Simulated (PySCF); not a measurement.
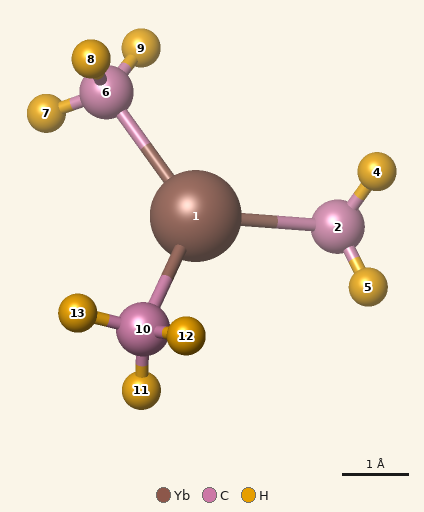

Starting structure of C₃H₉Yb. The picture is a ball-and-stick view, seen from a free direction.

Computed with RKS BP86, Yb lcecp-1-SVP with ECP59, C def2-SVP, H def2-SVP; non-relativistic Hamiltonian with scalar-relativistic core potentials; density fitting in PySCF.

The input:
```
mol = gto.M(atom='''
Yb    -0.00000    -0.00000     0.00000
C      2.39161    -0.00000     0.00000
H      2.75491     0.51382    -0.89000
H      2.75491     0.51382     0.89000
H      2.75494    -1.02769     0.00000
C     -1.19580     2.07119     0.00000
H     -1.82244     2.12891    -0.89000
H     -1.82244     2.12891     0.89000
H     -0.48746     2.89969     0.00000
C     -1.19580    -2.07119     0.00000
H     -0.93247    -2.64273    -0.89000
H     -0.93247    -2.64273     0.89000
H     -2.26748    -1.87200     0.00000''',
    basis={'Yb': 'lcecp-1-SVP', 'C': 'def2-SVP', 'H': 'def2-SVP'},
    ecp={'Yb': 'lcecp-1-SVP'},
    charge=0, spin=0)
mf = dft.RKS(mol, xc='B88,P86')
mf.grids.atom_grid = (50, 194)  # f atoms: at least (60, 302), unpruned
mf = mf.density_fit()  # Yb AutoAux, C def2-universal-JKFIT, H def2-universal-JKFIT
mf.conv_tol = 1e-08; mf.max_cycle = 55
mf.kernel(dm0)
# quasi-Newton relaxation in Cartesian coordinates to a largest gradient under 0.00045 Eh/bohr, steps kept in the point group
```

Launched with:
```bash
OMP_NUM_THREADS=2 python run.py
```

> What does the optimiser find from here?

Over 7 geometry steps the energy falls by 18.0 kJ/mol. Largest force component: 1.6 eV/Å at the start, 0.011 eV/Å at the end. The largest moves after the best rigid fit, 0.053 Å, are those of H5, H9 and H13. By element the largest moves are H 0.053 Å, C 0.039 Å. Yb stays in place. Near-neighbour distances that change, for instance: Yb1–C10 2.392 → 2.354 Å, C10–H11 1.090 → 1.119 Å. Bond angles that change, for instance: H11–C10–H12 109.5° → 104.5°, Yb1–C10–H13 109.5° → 114.2°, H11–C10–H13 109.5° → 105.8°.

Final geometry:

```xyz
13

Yb    0.0000    0.0000    0.0000
C     2.3544   -0.0104    0.0000
H     2.7913    0.5169   -0.8844
H     2.7913    0.5169    0.8844
H     2.8081   -1.0310    0.0000
C    -1.1682    2.0442    0.0000
H    -1.8433    2.1589   -0.8844
H    -1.8433    2.1589    0.8844
H    -0.5112    2.9474    0.0000
C    -1.1862   -2.0338    0.0000
H    -0.9481   -2.6758   -0.8844
H    -0.9481   -2.6758    0.8844
H    -2.2969   -1.9164    0.0000
```

After the run, drawn alike:

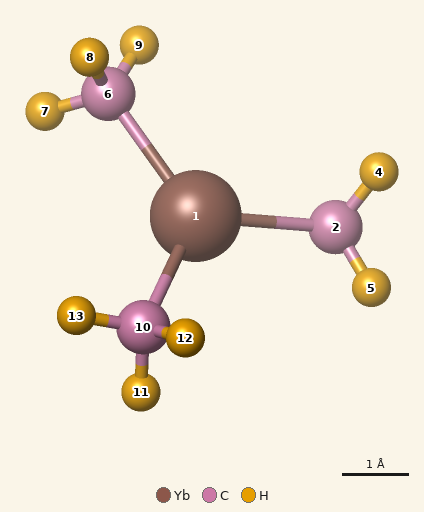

Run time: the PySCF run behind this (13 atoms in its input) took 1.7 min of wall time on 2 threads of Intel Xeon Platinum 8259CL (Skylake/Cascade Lake). The host was shared, so the time is rough.
